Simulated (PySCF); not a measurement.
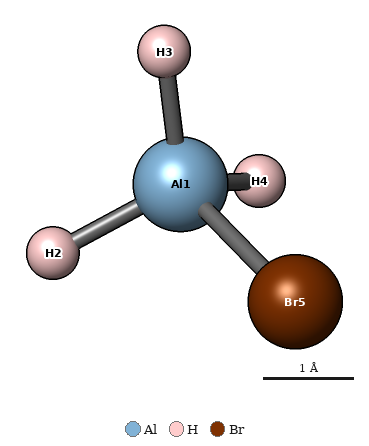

Fig. 1: The structure as given in the input (ball-and-stick view, seen at a tilt; atoms are numbered from 1 in the order of the input). Sticks mark near contacts. Bond lengths as drawn: Al–Br 2.43 Å and Al–H 1.62 Å.

AlH3Br (charge −1): NMR shielding calculation

The run: NMR shielding calculation of AlH3Br, charge −1. Method and program: GIAO PBE0/aug-pcSseg-2 NMR shielding, non-relativistic, gas phase (PySCF 2.14.0).

The geometry comes from this level: PBE0-D3(BJ)/def2-TZVPD. Figures and captions count atoms from 1; the log counts them from 0 in places.

**The input**
```
{"job": {"kind": "nmr", "xc": "PBE0", "basis": "aug-pcSseg-2"}, "charge": -1, "multiplicity": 1, "parts": [{"atoms": "0-3", "charge": 0, "multiplicity": 1}, {"atoms": "4-4", "charge": -1, "multiplicity": 1}]}
Al     0.262817    -0.098042     0.153753
H     -1.264352     0.225152     0.603979
H      1.122840     1.252617    -0.116299
H      0.328597    -1.130366    -1.097907
Br     1.315873    -1.220215     2.028634
```

The first line tells a small driver script what to run in PySCF; the rest is the geometry in Å.

Hardware: 1 CPU thread, shared host.

Launched with:
```bash
OMP_NUM_THREADS=1 python <driver script> task.json out
```

**Log**
```
coarse grid: 21104 points
cycle   1  E = -2818.1089889892  dE = -1.573e+00  |g| = 9.165e-01  |ddm| = 1.851e+00
cycle   2  E = -2818.1328545657  dE = -2.387e-02  |g| = 4.794e-01  |ddm| = 6.718e-01
cycle   3  E = -2818.1414674570  dE = -8.613e-03  |g| = 8.555e-02  |ddm| = 1.558e-01
cycle   4  E = -2818.1418060520  dE = -3.386e-04  |g| = 1.984e-02  |ddm| = 4.214e-02
cycle   5  E = -2818.1418790393  dE = -7.299e-05  |g| = 1.830e-03  |ddm| = 1.904e-02
cycle   6  E = -2818.1418801888  dE = -1.150e-06  |g| = 2.727e-04  |ddm| = 3.005e-03
final grid: 41080 points
cycle   7  E = -2818.1417915445  dE = -7.480e-08  |g| = 3.184e-04  |ddm| = 2.515e-03
cycle   8  E = -2818.1417915434  dE =  1.030e-09  |g| = 3.855e-04  |ddm| = 4.854e-04
cycle   9  E = -2818.1417915582  dE = -1.478e-08  |g| = 1.674e-05  |ddm| = 2.042e-04
cycle  10  E = -2818.1417915583  dE = -9.913e-11  |g| = 3.384e-06  |ddm| = 2.466e-05
converged SCF energy = -2818.1417915583

GIAO shielding tensors (ppm)
atom      isotropic    diamagn.    paramagn.     s11        s22        s33       span
  0 Al     438.588     789.431    -350.844    425.048    425.162    465.552     40.503
  1 H       26.970      27.766      -0.796     23.710     25.480     31.720      8.010
  2 H       26.973      27.773      -0.800     23.704     25.483     31.732      8.029
  3 H       26.974      27.773      -0.799     23.706     25.484     31.732      8.026
  4 Br    2927.134    3125.757    -198.623   2900.461   2901.014   2979.927     79.466

== part 1 alone, relaxed ==
coarse grid: 3488 points
cycle   1  E = -244.0741452572  dE = -2.686e-01  |g| = 1.480e-01  |ddm| = 1.401e+00
cycle   2  E = -244.0793750753  dE = -5.230e-03  |g| = 6.715e-02  |ddm| = 2.760e-01
cycle   3  E = -244.0800699276  dE = -6.949e-04  |g| = 1.112e-02  |ddm| = 7.511e-02
cycle   4  E = -244.0800812212  dE = -1.129e-05  |g| = 1.164e-03  |ddm| = 1.019e-02
cycle   5  E = -244.0800816934  dE = -4.722e-07  |g| = 1.351e-04  |ddm| = 2.904e-03
final grid: 28008 points
cycle   6  E = -244.0844365238  dE = -5.672e-06  |g| = 7.415e-04  |ddm| = 1.126e-02
cycle   7  E = -244.0844365692  dE = -4.531e-08  |g| = 3.650e-04  |ddm| = 1.081e-03
cycle   8  E = -244.0844365825  dE = -1.339e-08  |g| = 3.732e-05  |ddm| = 3.293e-04
cycle   9  E = -244.0844365826  dE = -7.799e-11  |g| = 3.606e-06  |ddm| = 2.520e-05
converged SCF energy = -244.0844365826

GIAO shielding tensors (ppm)
atom      isotropic    diamagn.    paramagn.     s11        s22        s33       span
  0 Al     277.512     791.478    -513.966    215.167    215.168    402.201    187.034
  1 H       25.922      27.994      -2.072     24.384     25.012     28.369      3.985
  2 H       25.922      27.994      -2.072     24.384     25.012     28.369      3.985
  3 H       25.922      27.993      -2.072     24.384     25.012     28.369      3.985

== part 2 alone, relaxed ==
coarse grid: 7336 points
cycle   1  E = -2573.9364699076  dE = -1.414e+00  |g| = 8.855e-01  |ddm| = 7.445e-01
cycle   2  E = -2573.9561146559  dE = -1.964e-02  |g| = 3.970e-01  |ddm| = 8.158e-01
cycle   3  E = -2573.9810640176  dE = -2.495e-02  |g| = 1.296e-01  |ddm| = 4.701e-01
cycle   4  E = -2573.9849936664  dE = -3.930e-03  |g| = 5.423e-02  |ddm| = 1.482e-01
cycle   5  E = -2573.9851896013  dE = -1.959e-04  |g| = 3.458e-04  |ddm| = 2.164e-02
cycle   6  E = -2573.9851896455  dE = -4.420e-08  |g| = 1.422e-04  |ddm| = 9.272e-04
final grid: 13080 points
cycle   7  E = -2573.9851857226  dE =  3.956e-10  |g| = 1.946e-04  |ddm| = 3.537e-04
cycle   8  E = -2573.9851857207  dE =  1.920e-09  |g| = 2.728e-04  |ddm| = 3.375e-04
cycle   9  E = -2573.9851857298  dE = -9.159e-09  |g| = 1.911e-05  |ddm| = 1.510e-04
cycle  10  E = -2573.9851857300  dE = -1.241e-10  |g| = 1.086e-07  |ddm| = 2.278e-05
converged SCF energy = -2573.9851857300

GIAO shielding tensors (ppm)
atom      isotropic    diamagn.    paramagn.     s11        s22        s33       span
  0 Br    3127.269    3127.269       0.000   3127.269   3127.269   3127.269      0.000
```

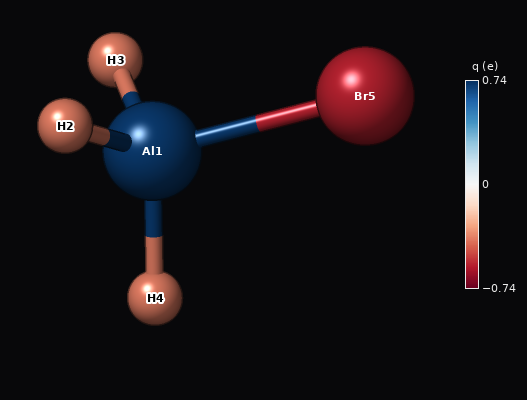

Fig. 2: ESP-fitted charges, as the colour of each atom (ball-and-stick view, seen at a tilt; atoms are numbered from 1 in the order of the input). By element: Al +0.71, H −0.38 and Br −0.57 e.

**Summary**

| quantity | value |
| --- | --- |
| outcome | converged |
| total energy | −2818.141792 hartree |
| HOMO | −2.71 eV |
| LUMO | 2.68 eV |
| isotropic shielding, Al | 438.6 ppm |
| isotropic shielding, H | 27.0 ppm |
| isotropic shielding, Br | 2927.1 ppm |
| wall time | 34 s |
| peak memory | 0.75 GiB |

**Notes**

Spin–orbit coupling is left out, which matters for the heavy atoms.

Hardware: one thread of Arm Neoverse N1. The machine was shared with other jobs.
